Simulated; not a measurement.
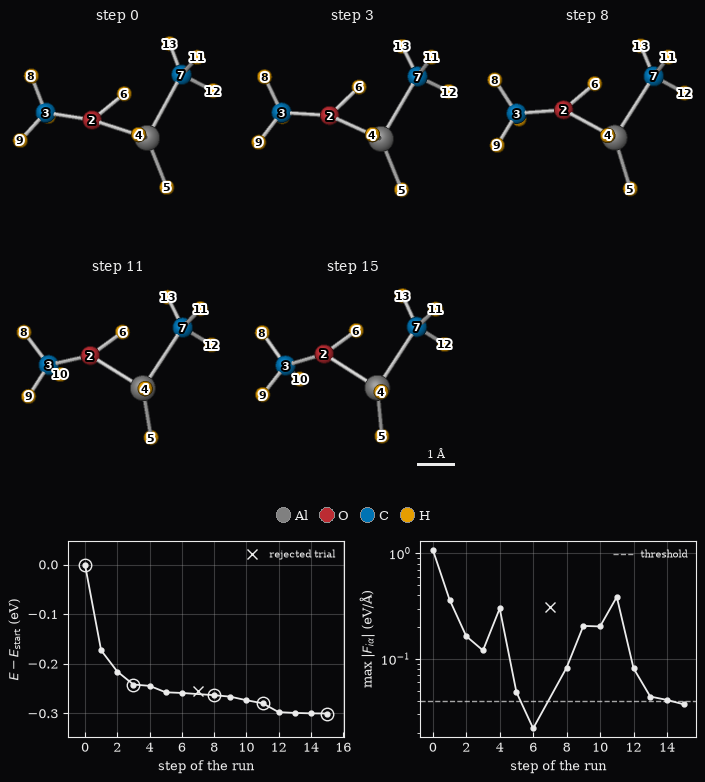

Frames of a constrained relaxation of C₂H₉AlO, marked on the history of the run. A ball-and-stick model, seen from a free direction.

The reaction that was planned forms Al1–C7, O2–H6 and breaks Al1–O2, H6–C7 (atoms numbered from 1 in input order).

Method: RKS PBE0-D4/def2-SVP. (held fixed: the distance between atoms 1 (Al) and 7 (C), the distance between atoms 2 (O) and 6 (H), the distance between atoms 1 (Al) and 2 (O), the distance between atoms 6 (H) and 7 (C), counting from 1; force threshold 0.04 eV/Å; at most 150 steps)

> What happens along the run?

The atom that moves furthest after the best rigid fit is an H atom (0.64 Å). Largest moves by element: H 0.64 Å, O 0.57 Å, C 0.14 Å, Al 0.13 Å. Near-neighbour distances that change, for instance: Al–H 1.558 → 1.602 Å, C–H 1.097 → 1.112 Å, C–O 1.411 → 1.415 Å. Bond angles that change, for instance: Al–O–C 171.1° → 132.5°, Al–O–H 67.0° → 76.5°, Al–C–H 135.9° → 128.6°. Over 14 accepted moves (15 points after the start) the energy falls by 0.300 eV. Largest force component left free by the constraints: 1.1 eV/Å at the start, 0.037 eV/Å at the end. The line search rejected the trial step at point 7 of the run, counted from 0. The forces were under the threshold at step 6 (counted from 0), but the run went on from there. From step 0 to 3: an H atom moves most (0.22 Å), energy −0.242 eV. From step 3 to 8: an H atom moves most (0.20 Å), energy −0.021 eV. From step 8 to 11: an H atom moves most (0.33 Å), energy −0.016 eV. From step 11 to 15: an H atom moves most (0.20 Å), energy −0.021 eV.

Run time: a run of the PBE0-D4/def2-SVP calculation behind this (13 atoms in its input) needed 38 s on 4 threads of Arm Neoverse N1. Command: `dft run in.yaml --threads 4 --pin off --events-out ev --progress --plain --max-ram 9574MiB`. The host was shared, and the program was a development build.
